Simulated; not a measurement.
## CaSe (charge +10): single-point calculation

The run: single-point calculation of CaSe (Fm-3m, 2 atoms in the cell, total charge +10). Method and program: DFT, PBE, all-electron LAPW, no spin polarisation.

Some settings of this run were made unusual or wrong on purpose. Figures and captions count atoms from 1; the log counts them from 0 in places.

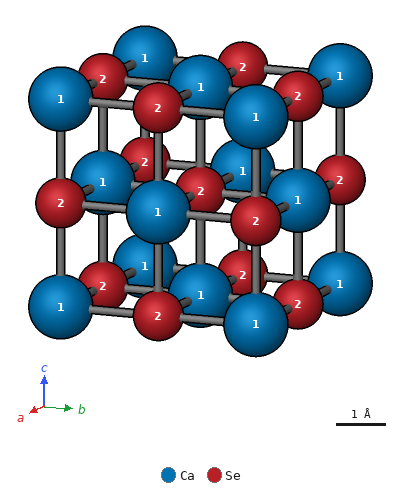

The input geometry (ball-and-stick view of the cell 4 times as large as that of the calculation, set on its symmetry axes, seen slightly off an axis; atoms are numbered from 1 in the order of the input). An atom can appear more than once, as a periodic image. Near neighbours in the periodic cell (some may lie outside the picture): Ca has 6 Se at 2.19 Å; Se has 6 Ca at 2.19 Å.

Input
```yaml
crystal:
  lattice:
    - [0.0, 2.1949205025, 2.1949205025]
    - [2.1949205025, 0.0, 2.1949205025]
    - [2.1949205025, 2.1949205025, 0.0]
  atoms:
    - { symbol: Ca, position: [0.0, 0.0, 0.0] }
    - { symbol: Se, position: [0.5, 0.5, 0.5] }
kpoints:
  mp_grid: { grid: [12, 12, 12] }
  band_path:
    path:
      - [0.0, 0.0, 0.0]
      - [0.5, 0.0, 0.5]
      - [0.625, 0.25, 0.625]
      - [0.375, 0.375, 0.75]
      - [0.0, 0.0, 0.0]
      - [0.5, 0.5, 0.5]
      - [0.5, 0.25, 0.75]
      - [0.5, 0.0, 0.5]
    npoints: 8
scf:
  occupations: { method: fermi_dirac, width: 0.08 }
  max_iter: 50
hamiltonian:
  xc: pbe
  pseudopotentials: { kind: all_electron, lapw: { basis_error: 0.001 } }
output:
  forces: true
  stress: true
  eigenvalues: true
  populations: true
total_charge: 10
```

Hardware: 1 thread of Arm Neoverse V1, 112 GiB of memory available, shared host.

Launched with:
```bash
dft run input.yaml --threads 1 --pin off --max-ram 2048MiB --backend cpu --events-out ev --progress --plain --runs-dir out
```

Log
```
Ca: projections on atomic orbitals take those of the free atom 1s2 2s2 2p6 3s2 3p6 4s2, of charge +0.00 (hamiltonian.pseudopotentials.projection_atoms)
Se: projections on atomic orbitals take those of the free atom 1s2 2s2 2p6 3s2 3p6 3d10 4s2 4p4, of charge +0.00 (hamiltonian.pseudopotentials.projection_atoms)
LAPW: plane waves up to 9.589 Å⁻¹, error target 1.0e-3 eV per atom; small_component_spin mean_spin; Ca in spheres of 1.040 Å, 18 of its electrons in bands, Dirac shells []; Se in spheres of 1.155 Å, 24 of its electrons in bands, Dirac shells [] (how accurate: hamiltonian.pseudopotentials.lapw.basis_error, Limitations)
Engine: dft, aarch64-unknown-linux-gnu
Pseudopotentials: kind: all_electron
Pseudopotential: Ca, LAPW, valence charge 18, lapw/all_electron/scalar/gaussian/Ca, Koelling and Harmon's equation, gaussian nucleus
Pseudopotential: Se, LAPW, valence charge 24, lapw/all_electron/scalar/gaussian/Se, Koelling and Harmon's equation, gaussian nucleus
Functional definition: PBE
  parameter kappa = 0.804
  parameter beta = 0.06672455060314922
  exchange = pbe_x(kappa = kappa, mu = beta*pi^2/3)
  correlation = pbe_c(beta = beta)
Crystal: 2 atoms, lattice volume = 21.149 Å³
Basis set: ecut = 350.2909392021166 eV, 331 PW (Γ), exchange–correlation at level 2
Bands: 20, of which v1, the nominal top of the filled ones, is band 16 counted from 1 (15 counted from 0)
Symmetry: 48 space group operations
Space group: Fm-3m (ITA 225), of the structure as read, at distance tolerance 2.8e-5 Å
k-points: 72 of 1728
Non-local potential: Ca, projectors of the file, none
Non-local potential: Se, projectors of the file, none
Initial density: superposition of atomic densities (chi_scale 0.1, normalization cell, long waves kept (reshape's long-wave potential 0.00 eV rms))
Initial wavefunctions: plane waves of lowest kinetic energy (no species holds an atomic orbital)
Functional: x = pbe(κ = 0.804, μ = 0.2195149727645171), c = pbe(β = 0.06672455060314922)
SCF iter   1: F=—  HF=-85580.604599 eV  |F-HF|=—  |Δ(HF+E_count)|=         —  Δρ=1.09e0  dr2=3.09e2  ethr=1.00e-1  ⟨swp⟩=3.0  Hψ=6691  notcnv=0
the basis was enlarged: its passes take 424.2 KiB over the memory plan, 1 of 1 planned eigensolver slots
preconditioner: auto → Kerker (q_TF=auto, 2.923 Å⁻¹)  [metal: Δε(μ)=0.001 eV  Ē_g=19.450 eV  σ=0.080 eV  W_gap=0.00  n_scr=14 (ndim 8)  ℏωp=16.1 eV  f_vac=0.000  D(μ)=12.18/eV (n_scr^D=338)]
SCF iter   2: F=—  HF=-84811.494761 eV  |F-HF|=—  |Δ(HF+E_count)|=    7.69e2  Δρ=1.67e-1  dr2=7.56e0  ethr=1.00e-1  ⟨swp⟩=3.7  Hψ=4617  notcnv=0  defer=1
SCF iter   3: F=—  HF=-84798.621670 eV  |F-HF|=—  |Δ(HF+E_count)|=         —  Δρ=1.27e-1  dr2=4.71e0  ethr=2.36e-2  ⟨swp⟩=3.1  Hψ=4329  notcnv=0  defer=4
the basis was enlarged: its passes take 1.3 MiB over the memory plan, 1 of 1 planned eigensolver slots
SCF iter   4: F=—  HF=-84795.236238 eV  |F-HF|=—  |Δ(HF+E_count)|=    3.39e0  Δρ=6.37e-2  dr2=1.21e0  ethr=1.47e-2  ⟨swp⟩=3.0  Hψ=4415  notcnv=0  defer=2
SCF iter   5: F=—  HF=-84795.525720 eV  |F-HF|=—  |Δ(HF+E_count)|=   2.89e-1  Δρ=2.96e-2  dr2=2.66e-1  ethr=3.78e-3  ⟨swp⟩=2.1  Hψ=4310  notcnv=0  defer=4
iter 6 solved again at ethr=1.82e-5 eV; its pass at ethr=8.33e-4 eV (dr2=5.83e-3 eV) is discarded
SCF iter   6: F=—  HF=-84795.568120 eV  |F-HF|=—  |Δ(HF+E_count)|=   4.24e-2  Δρ=4.61e-3  dr2=5.82e-3  ethr=1.82e-5  ⟨swp⟩=2.0  Hψ=7460  notcnv=0  defer=2
SCF iter   7: F=—  HF=-84795.562170 eV  |F-HF|=—  |Δ(HF+E_count)|=   5.95e-3  Δρ=1.48e-3  dr2=5.66e-4  ethr=1.82e-5  ⟨swp⟩=2.1  Hψ=4395  notcnv=0  defer=1
SCF iter   8: F=—  HF=-84795.561728 eV  |F-HF|=—  |Δ(HF+E_count)|=   4.41e-4  Δρ=6.11e-4  dr2=8.83e-5  ethr=1.77e-6  ⟨swp⟩=2.0  Hψ=4248  notcnv=0
SCF iter   9: F=—  HF=-84795.561665 eV  |F-HF|=—  |Δ(HF+E_count)|=   6.28e-5  Δρ=1.30e-4  dr2=4.18e-6  ethr=2.76e-7  ⟨swp⟩=2.0  Hψ=4249  notcnv=0
SCF iter  10: F=—  HF=-84795.561655 eV  |F-HF|=—  |Δ(HF+E_count)|=   1.01e-5  Δρ=2.84e-5  dr2=1.80e-7  ethr=1.31e-8  ⟨swp⟩=3.0  Hψ=4347  notcnv=0
SCF iter  11: F=-84795.561655 eV  HF=-84795.561655 eV  |F-HF|=9.74e-9  |Δ(HF+E_count)|=   6.47e-7  Δρ=4.08e-6  dr2=2.68e-9  ethr=5.62e-10  ⟨swp⟩=3.0  Hψ=4419  notcnv=0
SCF 1 converged in 11 iterations: F = -84795.561655 eV  dr2 = 2.68e-9
```

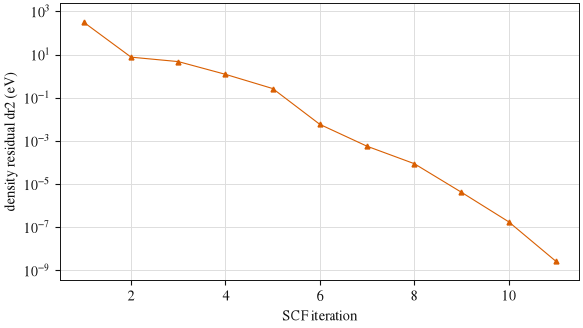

Convergence of the self-consistent field: density residual dr2 against the SCF iteration. The residual falls at every step.

```
the search or the solves at the SCF's close seem to have found levels that the self-consistency loop had missed (the run counts 1). By its estimate they hold under 1e-12 electrons; where the run keeps them, the occupations were computed again with them
NSCF: frozen V_eff on 57 k-points
SCF converged after 11 iterations
Free energy (F): -84795.561655 eV
Harris-Foulkes:  -84795.561655 eV  (|F-HF|=9.74e-9)
Internal energy: -84795.416654 eV  (E = F + TS)
E sigma→0 (E₀):  -84795.489154 eV
Entropy (-TS):   -0.145001 eV (-72.500 meV/atom)
Fermi energy:    1.300609 eV
--- Per-component energies (eV) ---
  E_band       = -4165.223181
  E_kinetic    = 85787.500104
  E_xc         = -3251.006190
  E_electrostatic = -167331.910567  (all electrons and nuclei)
  E_smearing   = -0.145001  (= −TS)
  E_closure    = 0.000000  (closes the sum)
  E_deformation_potential = 374.473473  (in the stress; not in F)
  E_atoms      = -84634.732595  (free atoms, spherical and without spin; not in F)
  Σ components = -84795.561655   (vs F -84795.561655, Δ=0.00e0)
  Basis errors (estimates in eV, not in F): energy 4.0e-4 per atom: plane waves 3.4e-4 (1.9e-4 summed), levels above the bands 1.4e-116, relativity 6.3e-8, radial functions 5.2e-5, core shells 4.6e-12; eigenvalues (radial functions only) 2.7e-6; not estimated: angular momenta, meshes, grids; target (lapw.basis_error) 1.0e-3; muffin-tin radii Ca 1.040 Å, Se 1.155 Å
--- Forces (eV/Å), atoms counted from 1 ---
  atom   1  Ca    -0.00000000     0.00000000     0.00000000
  atom   2  Se     0.00000000     0.00000000    -0.00000000
  max |Σ_I F_I| component: 1.12e-30 eV/Å
--- Stress (GPa, compression-positive) ---
     1013.859832       0.000000      -0.000000
        0.000000    1013.859832       0.000000
       -0.000000       0.000000    1013.859832
  P = ⅓ Tr σ = 1013.8598 GPa (10138.598 kbar)
--- Band table (eV; the first three rows and the last of 72) ---
  k-point 0: bands = ["-392.0187", "-312.7967", "-312.7967", "-312.7967", "-191.1634", "-130.5946", "-130.5946", "-130.5946", "-30.6059", "-30.6059", "-30.5338", "-30.5338", "-30.5338", "-18.4478", "1.5000", "1.5000", "1.5000", "11.0303", "27.6874", "27.6874"]
  k-point 1: bands = ["-392.0187", "-312.7967", "-312.7967", "-312.7967", "-191.1634", "-130.5946", "-130.5946", "-130.5946", "-30.6060", "-30.6060", "-30.5337", "-30.5336", "-30.5336", "-18.4335", "1.3922", "1.4991", "1.4991", "11.2126", "26.2916", "26.2916"]
  k-point 2: bands = ["-392.0187", "-312.7967", "-312.7967", "-312.7967", "-191.1634", "-130.5946", "-130.5946", "-130.5946", "-30.6063", "-30.6063", "-30.5335", "-30.5330", "-30.5330", "-18.3942", "1.1112", "1.4969", "1.4969", "11.7107", "24.9608", "24.9608"]
  k-point 71: bands = ["-392.0187", "-312.7967", "-312.7967", "-312.7967", "-191.1634", "-130.5946", "-130.5946", "-130.5946", "-30.6151", "-30.6056", "-30.5317", "-30.5317", "-30.5278", "-18.1427", "0.8928", "0.8928", "1.0171", "12.2670", "22.9331", "24.5143"]
--- Löwdin populations: 2 sites ---
  site symbol       q [e]
     0     Ca     15.5987
     1     Se     28.3845
  spilling = 0.000382 (of n_electrons = 44.000000)
```

File populations.tsv
```
# site	symbol	l	j	q
# orbitals = lowdin
# n_electrons = 44.000000
# spilling = 0.000382
# projection_atom_Ca: 1s2 2s2 2p6 3s2 3p6 4s2
# projection_atom_Se: 1s2 2s2 2p6 3s2 3p6 3d10 4s2 4p4
0	Ca	0_1S	-	1.999885
0	Ca	0_2S	-	1.992863
0	Ca	0_3S	-	1.776177
0	Ca	0_4S	-	0.134010
0	Ca	1_2P	-	5.999352
0	Ca	1_3P	-	3.696410
1	Se	0_1S	-	1.999981
1	Se	0_2S	-	1.999084
1	Se	0_3S	-	1.981714
1	Se	0_4S	-	0.144134
1	Se	1_2P	-	5.999991
1	Se	1_3P	-	5.997191
1	Se	1_4P	-	0.265734
1	Se	2_3D	-	9.996665
```

Outcome

| quantity | value |
| --- | --- |
| outcome | converged |
| space group (tolerance 0.01 Å) | Fm-3m (225) |
| electrons in bands (core shells apart) | 32 |
| free energy | −84795.5617 eV |
| Fermi energy | 1.301 eV |
| pressure | 1013.86 GPa |
| largest force (length of the vector) | under 0.001 eV/Å |
| wall time | 21 s |
| peak memory | 0.35 GiB |

What went wrong

A setting was made wrong on purpose: a charge that the system can't hold (`total_charge`). The cell cannot bind or give up so many electrons; the background charge dominates. The program still converged, but the numbers can't be taken as results for the intended system. The cell is charged and computed with a neutralising background, so its energy and pressure depend on the cell and aren't those of a real crystal.
